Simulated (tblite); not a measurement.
Run report: C$_{4}$H$_{7}$O (charge −1), frequency calculation

- system: C$_{4}$H$_{7}$O, charge −1, SMILES C=[C-]COC
- method: GFN2-xTB harmonic vibrations, gas phase (tblite 0.8.0)

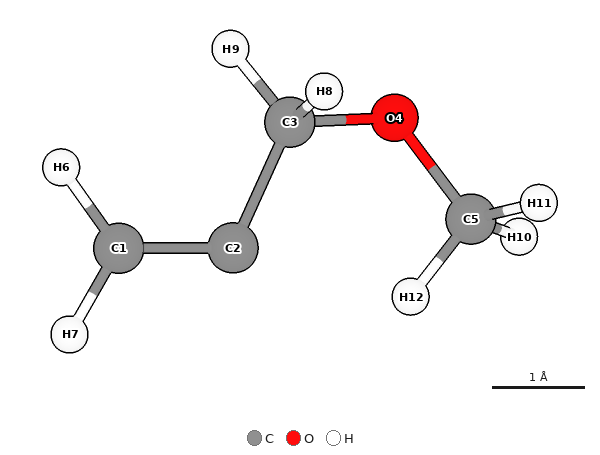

**Figure 1.** The input geometry (ball-and-stick view, seen at a tilt; atoms are numbered from 1 in the order of the input). Bond lengths as drawn: C–C 1.33 to 1.51 Å, C–H 1.09 to 1.12 Å and C–O 1.40 to 1.46 Å.

Input file:
```
{"job": {"kind": "ir", "xc": "GFN2-xTB", "basis": "xTB"}, "charge": -1, "multiplicity": 1}
C      2.074431    -0.359558    -0.449003
C      0.744929    -0.396039    -0.486174
C      0.066864     0.747785     0.232127
O     -1.321850     0.469029     0.584702
C     -1.996011    -0.166304    -0.463289
H      2.727919     0.402808     0.056753
H      2.669102    -1.124272    -0.958871
H      0.048661     1.653856    -0.414696
H      0.502154     1.044015     1.205155
H     -2.807970    -0.766309    -0.042384
H     -2.419434     0.567207    -1.172992
H     -1.245253    -0.798698    -0.979619
```

The first line tells a small driver script what to run in tblite; the rest is the geometry in Å.

Hardware: 1 CPU thread, shared host.

Command:
```bash
OMP_NUM_THREADS=1 python <driver script> task.json out
```

Output:
```
mode    cm-1     km/mol
  1      64.7      2.60
  2     109.1     39.32
  3     237.1     11.06
  4     257.5      6.18
  5     372.4     21.52
  6     524.2      3.99
  7     647.7      8.19
  8     831.5      5.62
  9     865.5     89.36
 10     901.6     39.13
 11     955.0     14.90
 12    1037.8     58.45
 13    1062.5     15.45
 14    1135.4     99.05
 15    1142.9      1.44
 16    1233.1     34.56
 17    1288.2     59.85
 18    1310.9    104.91
 19    1445.0      9.53
 20    1460.3     12.50
 21    1471.3     42.39
 22    1484.7     10.89
 23    1599.0     65.24
 24    2454.4    636.27
 25    2664.0    210.51
 26    2690.3    160.04
 27    2738.3    232.71
 28    2782.3    207.43
 29    2874.2    347.57
 30    2929.8    113.70
ZPE 242.667  H(298)-E 261.976  G(298)-E 165.568 kJ/mol  S 323.35 J/(mol K)
```

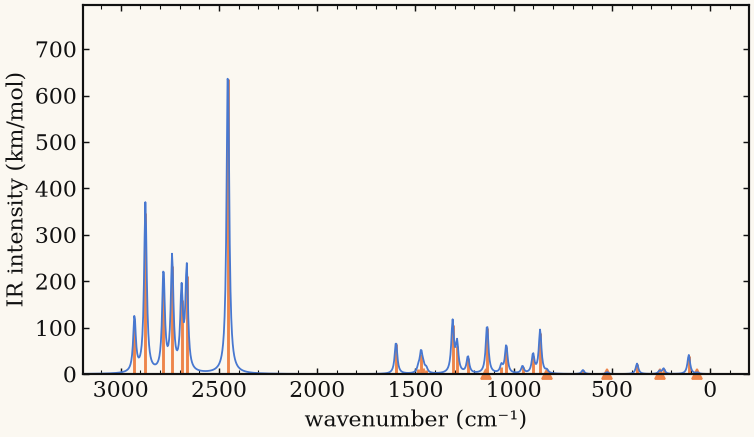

**Figure 2.** Harmonic infrared spectrum, unscaled: sticks (degenerate modes added up, dark ones marked on the axis) with a Lorentzian envelope of 16 cm⁻¹ full width, scaled to the tallest stick. 30 modes from 65 to 2930 cm⁻¹, none imaginary. The strongest line is at 2454 cm⁻¹ (636 km/mol).

Key numbers:

```tsv
quantity	value
outcome	converged
total energy	−442.2649 eV
zero-point energy	57.9990 kcal/mol
peak memory	0.38 GiB
```

Run time: the GFN2-xTB harmonic vibrations run behind this (12 atoms in its input) took 0.22 s on one thread of Intel Xeon Platinum 8559C. The machine was shared, so the time is rough.
